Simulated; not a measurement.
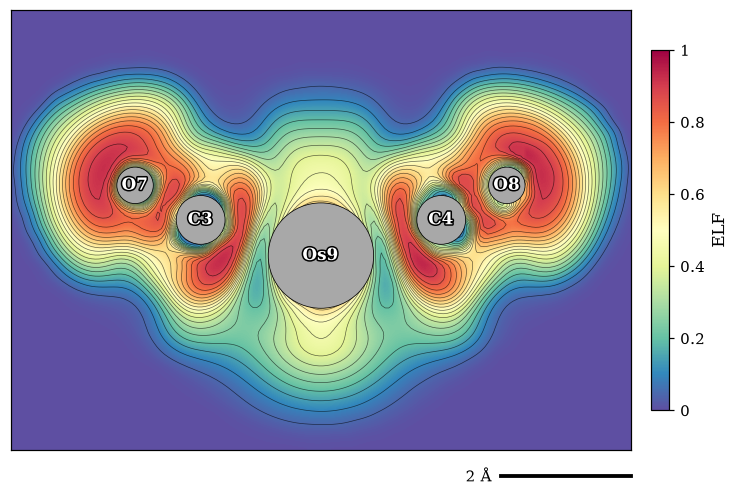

C$_{4}$O$_{4}$Os (SMILES [O+]#[C][Os-4]([C]#[O+])([C]#[O+])[C]#[O+]). Electron localisation function on the plane of atoms O8, C4 and Os9. Grey discs cover the atomic cores.

Geometry: PBE0-D4/def2-SVP; core potentials replace the inner electrons of Os.

Computed with isolated molecule in a Gaussian basis; Kohn-Sham density functional theory, functional PBE0.

```xyz
9

C     1.5797   -0.9107   -0.7134
C    -1.8602    0.4083   -0.2395
C     0.6623    1.7293   -0.1643
C    -0.4003   -1.5437    1.2339
O     2.3863   -1.4367   -1.3317
O    -2.9291    0.6015   -0.5994
O     1.0833    2.7879   -0.0563
O    -0.5589   -2.2696    2.1043
Os   -0.0046   -0.0792    0.0292
```

What does the map show?

The plane passes through C, O and Os nuclei.
C–O (1.14 Å): the ELF peaks at about 0.85 between the atoms; a multiple bond.
C–Os (1.94 Å): the ELF peaks at about 0.90 in the valence shell of C, 0.6 Å from its nucleus, and is about 0.25 at the midpoint.
The ELF also peaks beside O7 and O8, away from the bonds: lone-pair regions.

Cost: the run behind this (9 atoms in its input) took 13 s (wall time) on 2 threads of Arm Neoverse V2. Launch command: `dft run input.yaml --threads 2 --pin off --max-ram 6090MiB --events-out events.jsonl --progress --plain --runs-dir runs`. The host was shared, and the program was a development build.
